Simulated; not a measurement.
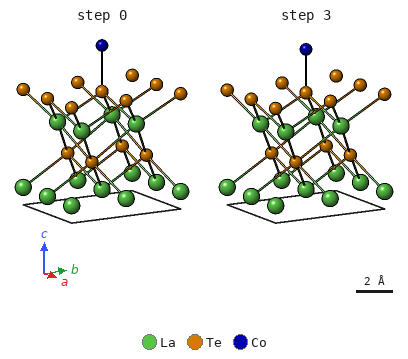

The structure of a slab of composition La₈CoTe₈ (cut from the Fm-3m phase) before (left) and after (right) a constrained relaxation, at one scale.

The picture is a ball-and-stick view of the cell of the calculation, outlined in the plane, without the vacuum (origin shifted), seen slightly off an axis.

The slab is the (1 1 1) face of LaTe with Co on it. 8 atoms are held fixed.

These are results of DFT PBE, scalar-relativistic, plane waves, PAW, not measurements. Set-up: plane-wave cutoff 420 eV; k-point mesh 6 × 6 × 1; occupations gaussian; smearing width 0.1 eV; collinear spin; dipole correction; atoms relaxed in a fixed cell; force threshold 0.03 eV/Å; at most 70 steps.

Describe what moved and what it gained.

The run was cut off at its time limit before the relaxation converged, so the last structure is only a point on the way. Over 3 geometry steps the energy falls by 0.159 eV per cell of the calculation. The largest force component goes from 0.8 to 0.088 eV/Å. The largest move is that of the Co atom, 0.22 Å along the normal (−c). By element the largest moves are Co 0.22 Å, La 0.13 Å, Te 0.07 Å. The cell stays as it was. Near-neighbour distances that change, for instance: Co–Te 2.640 → 2.488 Å, La–Te 3.376 → 3.262 Å, La–Te 3.115 → 3.186 Å, La–Te 3.376 → 3.330 Å. Among the angles between lasting bonds that change: La–Te–La 85.6° → 89.4°, Te–La–Te 173.4° → 176.5°, La–Te–La 94.8° → 91.7°.

The PBE relaxation behind this (17 atoms in its input) was stopped at its time limit after 47 min of wall time on 4 threads of Arm Neoverse V2, with a peak memory of 9.2 GiB. Command: `dft run input.yaml --threads 4 --pin off --max-ram 10240MiB --backend cpu --events-out ev --progress --plain --runs-dir out`. The host was shared, so the time is rough. The program was a development build.
